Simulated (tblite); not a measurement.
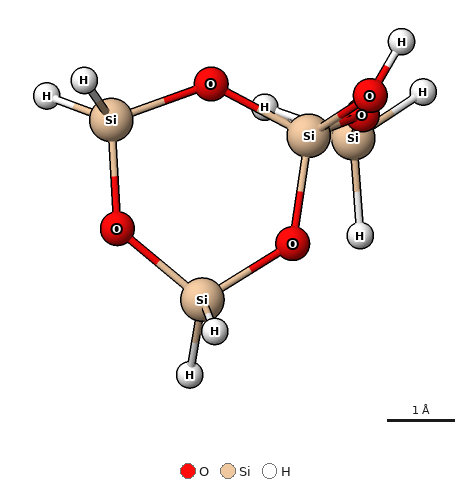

Fig. 1: The starting structure (ball-and-stick view, seen at a tilt).

Run report: Si4H8O5, geometry relaxation

Si4H8O5, SMILES O[Si]1(O[SiH3])O[SiH2]O[SiH2]O1, computed with GFN2-xTB geometry optimisation, gas phase (tblite 0.8.0).

Input file
```
{"job": {"kind": "relax", "xc": "GFN2-xTB", "basis": "xTB"}, "charge": 0, "multiplicity": 1}
O      0.093187    -0.323579     1.425158
Si    -1.038283    -1.541595     1.575685
O     -2.000757    -1.473374     0.211556
Si    -2.198884    -0.345014    -0.971296
O     -0.958885     0.743341    -0.828519
Si     0.157093     0.962642     0.384963
O     -0.192731     2.365643     1.172741
O      1.676546     1.142262    -0.249989
Si     2.794245     0.232957    -1.034147
H     -1.845724    -1.305182     2.792715
H     -0.332525    -2.829070     1.666620
H     -3.496959     0.339629    -0.791141
H     -2.128125    -0.991476    -2.314576
H      0.148558     3.165014     0.765264
H      3.248771    -0.894196    -0.174233
H      2.192190    -0.330898    -2.285206
H      3.956705     1.064600    -1.414894
```

The first line tells a small driver script what to run in tblite; the rest is the geometry in Å.

Hardware: 1 CPU thread, shared host.

Command:
```bash
OMP_NUM_THREADS=1 python <driver script> task.json out
```

The program's output
```
step      E/eV     max force
  0    -865.93475    0.950
  1    -866.02344    0.708
  2    -866.14683    0.691
  3    -866.17378    0.449
  4    -866.21593    0.494
  5    -866.23755    0.555
  6    -866.29660    0.382
  7    -866.31264    0.251
  8    -866.32037    0.199
  9    -866.32647    0.192
 10    -866.33183    0.152
 11    -866.33552    0.126
 12    -866.33780    0.101
 13    -866.33922    0.088
 14    -866.34050    0.088
 15    -866.34192    0.078
 16    -866.34311    0.067
 17    -866.34376    0.051
 18    -866.34411    0.041
 19    -866.34444    0.065
 20    -866.34489    0.080
 21    -866.34536    0.066
 22    -866.34572    0.043
 23    -866.34600    0.054
 24    -866.34636    0.072
 25    -866.34690    0.100
 26    -866.34754    0.092
 27    -866.34803    0.045
 28    -866.34836    0.061
 29    -866.34873    0.069
 30    -866.34942    0.107
 31    -866.35049    0.135
 32    -866.35154    0.100
 33    -866.35217    0.052
 34    -866.35253    0.050
 35    -866.35294    0.077
 36    -866.35372    0.120
 37    -866.35482    0.130
 38    -866.35585    0.085
 39    -866.35645    0.044
 40    -866.35679    0.069
 41    -866.35709    0.084
 42    -866.35751    0.061
 43    -866.35816    0.046
 44    -866.35856    0.040
 45    -866.35883    0.037
 46    -866.35911    0.041
 47    -866.35943    0.049
 48    -866.35982    0.044
 49    -866.36026    0.049
 50    -866.36067    0.042
 51    -866.36094    0.041
 52    -866.36115    0.043
 53    -866.36146    0.049
 54    -866.36200    0.074
 55    -866.36283    0.080
 56    -866.36370    0.097
 57    -866.36444    0.058
 58    -866.36496    0.140
 59    -866.36626    0.102
 60    -866.36818    0.127
 61    -866.37028    0.204
 62    -866.37215    0.187
 63    -866.37436    0.130
 64    -866.37639    0.133
 65    -866.37934    0.154
 66    -866.38223    0.156
 67    -866.37624    0.525
 68    -866.38541    0.112
 69    -866.38649    0.080
 70    -866.38852    0.065
 71    -866.38936    0.074
 72    -866.39025    0.063
 73    -866.39115    0.052
 74    -866.39198    0.047
 75    -866.39250    0.046
 76    -866.39280    0.039
 77    -866.39302    0.034
 78    -866.39322    0.038
 79    -866.39341    0.041
 80    -866.39361    0.038
 81    -866.39380    0.034
 82    -866.39398    0.032
 83    -866.39413    0.027
 84    -866.39425    0.032
 85    -866.39434    0.026
 86    -866.39445    0.025
 87    -866.39462    0.035
 88    -866.39485    0.038
 89    -866.39508    0.039
 90    -866.39526    0.029
 91    -866.39539    0.028
 92    -866.39554    0.032
 93    -866.39571    0.033
 94    -866.39587    0.037
 95    -866.39599    0.024
 96    -866.39608    0.027
 97    -866.39617    0.046
 98    -866.39628    0.044
 99    -866.39636    0.033
100    -866.39641    0.017
101    -866.39644    0.016
102    -866.39645    0.013
103    -866.39647    0.012
104    -866.39648    0.011
105    -866.39650    0.008
```

Trajectory as extended XYZ (Å, eV, eV/Å), 6 of the 28 frames kept, from step=0 to step=105
```
17
Properties=species:S:1:pos:R:3:forces:R:3 step=0 energy=-865.93475
O     0.0932   -0.3236    1.4252   -0.6320   0.2540  -0.6620
Si   -1.0383   -1.5416    1.5757   -0.0100   0.6530  -0.5500
O    -2.0008   -1.4734    0.2116    0.5360   0.2640   0.5530
Si   -2.1989   -0.3450   -0.9713    0.3610   0.0710  -0.0280
O    -0.9589    0.7433   -0.8285    0.1690  -0.4650   0.6570
Si    0.1571    0.9626    0.3850   -0.0300  -0.0230  -0.0650
O    -0.1927    2.3656    1.1727    0.3160  -0.7170  -0.5120
O     1.6765    1.1423   -0.2500   -0.7570  -0.5090   0.1620
Si    2.7942    0.2330   -1.0341   -0.0920  -0.5870  -0.3080
H    -1.8457   -1.3052    2.7927    0.1330   0.1280  -0.4610
H    -0.3325   -2.8291    1.6666   -0.0610   0.3470  -0.3240
H    -3.4970    0.3396   -0.7911    0.4240  -0.1070   0.1480
H    -2.1281   -0.9915   -2.3146    0.2260   0.1920   0.6510
H     0.1486    3.1650    0.7653   -0.1130  -0.2210   0.1630
H     3.2488   -0.8942   -0.1742   -0.1850   0.3720  -0.1520
H     2.1922   -0.3309   -2.2852    0.1390   0.2350   0.4550
H     3.9567    1.0646   -1.4149   -0.4250   0.1110   0.2720
17
Properties=species:S:1:pos:R:3:forces:R:3 step=20 energy=-866.34489
O     0.0541   -0.2721    1.4195   -0.0120  -0.0130   0.0320
Si   -1.0302   -1.4746    1.5408   -0.0130  -0.0140   0.0010
O    -2.0003   -1.4572    0.2364    0.0310   0.0230   0.0240
Si   -2.1491   -0.3471   -0.9412   -0.0200  -0.0170  -0.0160
O    -0.9369    0.7241   -0.8267   -0.0310   0.0120  -0.0240
Si    0.1382    0.9451    0.3665   -0.0110  -0.0010   0.0090
O    -0.1656    2.3013    1.1835    0.0050   0.0130   0.0160
O     1.6017    1.0091   -0.2949    0.0190   0.0080  -0.0080
Si    2.7446    0.1472   -1.0601    0.0480  -0.0470  -0.0440
H    -1.8591   -1.1887    2.7021    0.0140  -0.0210  -0.0060
H    -0.2723   -2.7139    1.4751    0.0050   0.0120  -0.0040
H    -3.3882    0.3750   -0.6902    0.0010  -0.0010  -0.0310
H    -1.9641   -1.0470   -2.2026    0.0160   0.0140   0.0220
H     0.1175    3.1300    0.8081   -0.0120   0.0270   0.0090
H     3.2189   -0.9271   -0.1868   -0.0140   0.0060   0.0040
H     2.2051   -0.3981   -2.3081   -0.0040   0.0100   0.0130
H     3.7602    1.1757   -1.2908   -0.0230  -0.0120   0.0030
17
Properties=species:S:1:pos:R:3:forces:R:3 step=44 energy=-866.35856
O     0.0072   -0.1930    1.4959   -0.0110   0.0080  -0.0110
Si   -0.9995   -1.4654    1.5395    0.0250  -0.0060  -0.0040
O    -2.0184   -1.3904    0.2753    0.0090   0.0040   0.0020
Si   -2.1117   -0.3293   -0.9515    0.0280   0.0040   0.0090
O    -1.0170    0.8465   -0.7275    0.0040   0.0180   0.0170
Si    0.1242    0.9997    0.4170    0.0060  -0.0060  -0.0020
O    -0.0572    2.3652    1.2514   -0.0190   0.0060   0.0010
O     1.5567    0.9564   -0.3147    0.0070   0.0150   0.0090
Si    2.6920    0.0799   -1.0749   -0.0260  -0.0010   0.0200
H    -1.8063   -1.3316    2.7419    0.0170  -0.0010  -0.0240
H    -0.1691   -2.6455    1.3444   -0.0140  -0.0050   0.0160
H    -3.4159    0.3092   -0.8774    0.0060  -0.0060   0.0100
H    -1.7306   -1.0475   -2.1572   -0.0020  -0.0040  -0.0310
H     0.0064    3.2020    0.8003    0.0080   0.0010  -0.0100
H     3.1491   -0.9939   -0.1947    0.0020  -0.0210   0.0220
H     2.1383   -0.4649   -2.3148   -0.0280  -0.0080  -0.0270
H     3.7263    1.0841   -1.3224   -0.0130   0.0040   0.0030
17
Properties=species:S:1:pos:R:3:forces:R:3 step=64 energy=-866.37639
O    -0.0340   -0.0763    1.5819   -0.0310  -0.0090  -0.0360
Si   -0.8763   -1.4634    1.4986    0.0440   0.0190   0.0110
O    -1.8092   -1.4375    0.1645    0.0130   0.0540   0.0240
Si   -1.9625   -0.3193   -1.0088    0.0250   0.0130   0.0180
O    -1.0473    0.9700   -0.6470   -0.0200  -0.0270   0.0250
Si    0.0967    1.1080    0.4948    0.0160  -0.0080   0.0020
O    -0.0691    2.4951    1.2920    0.0130  -0.0300   0.0250
O     1.5272    1.0200   -0.2417    0.0100  -0.0040   0.0200
Si    2.4710   -0.0341   -1.0414   -0.0340   0.0490   0.0420
H    -1.7044   -1.4559    2.6968   -0.0410  -0.0140  -0.1260
H     0.0559   -2.5686    1.3035    0.0010   0.0670   0.0000
H    -3.3293    0.1776   -0.9835    0.0150  -0.0530   0.0050
H    -1.4146   -0.8882   -2.2338   -0.0490  -0.0440   0.0330
H    -0.0154    3.3023    0.7899    0.0050   0.0600   0.0170
H     2.8514   -1.1266   -0.1506    0.0270  -0.0570   0.0540
H     1.7447   -0.5601   -2.1962   -0.0090  -0.0030  -0.0750
H     3.5895    0.8387   -1.3882    0.0130  -0.0130  -0.0410
17
Properties=species:S:1:pos:R:3:forces:R:3 step=88 energy=-866.39485
O    -0.0849    0.0081    1.6338   -0.0060  -0.0050  -0.0040
Si   -0.7975   -1.4399    1.4703    0.0050  -0.0350  -0.0010
O    -1.6494   -1.4673    0.0866    0.0000   0.0120  -0.0010
Si   -1.8850   -0.3164   -1.0351   -0.0120  -0.0130  -0.0190
O    -1.0616    1.0185   -0.6186   -0.0020  -0.0060   0.0150
Si    0.0802    1.1685    0.5260    0.0000   0.0120   0.0080
O    -0.0588    2.5555    1.3251   -0.0030   0.0250  -0.0280
O     1.5130    1.0327   -0.2027   -0.0050  -0.0040   0.0040
Si    2.3519   -0.0968   -1.0185    0.0240   0.0170  -0.0030
H    -1.7388   -1.5363    2.5716   -0.0060   0.0040   0.0140
H     0.2378   -2.4525    1.3152    0.0090   0.0180   0.0070
H    -3.2832    0.0754   -0.9973   -0.0150   0.0040   0.0090
H    -1.3289   -0.8472   -2.2710    0.0110   0.0170  -0.0100
H     0.0163    3.3755    0.8455    0.0090  -0.0220   0.0120
H     2.6952   -1.1949   -0.1141    0.0110  -0.0080   0.0100
H     1.5584   -0.5921   -2.1457    0.0030  -0.0010  -0.0190
H     3.5099    0.6909   -1.4405   -0.0210  -0.0160   0.0060
17
Properties=species:S:1:pos:R:3:forces:R:3 step=105 energy=-866.39650
O    -0.1142    0.0204    1.6458    0.0010   0.0000   0.0020
Si   -0.7945   -1.4420    1.4666    0.0050  -0.0030  -0.0020
O    -1.6172   -1.4812    0.0652   -0.0020  -0.0020   0.0030
Si   -1.8908   -0.3179   -1.0361    0.0030  -0.0030   0.0020
O    -1.0819    1.0225   -0.6084    0.0010   0.0030  -0.0010
Si    0.0650    1.1717    0.5307   -0.0010  -0.0050  -0.0010
O    -0.0587    2.5697    1.3128    0.0010   0.0000  -0.0070
O     1.4965    1.0158   -0.1969   -0.0020   0.0020  -0.0020
Si    2.3474   -0.1039   -1.0138    0.0010   0.0080   0.0020
H    -1.7521   -1.5542    2.5532    0.0020   0.0000   0.0010
H     0.2671   -2.4297    1.3332   -0.0040   0.0060  -0.0040
H    -3.2952    0.0493   -0.9696   -0.0050   0.0010  -0.0010
H    -1.3371   -0.8106   -2.2884    0.0010  -0.0020  -0.0040
H     0.0730    3.3794    0.8289    0.0050   0.0000   0.0060
H     2.6987   -1.2026   -0.1121   -0.0010   0.0020   0.0020
H     1.5674   -0.5973   -2.1517   -0.0020  -0.0020  -0.0010
H     3.5011    0.6923   -1.4289   -0.0030  -0.0030   0.0040
```

Key numbers

```csv
quantity,value
outcome,converged
total energy,−866.3965 eV
wall time,5.8 s
peak memory,0.18 GiB
```

Hardware: one thread of Arm Neoverse V1. The machine was shared with other jobs.
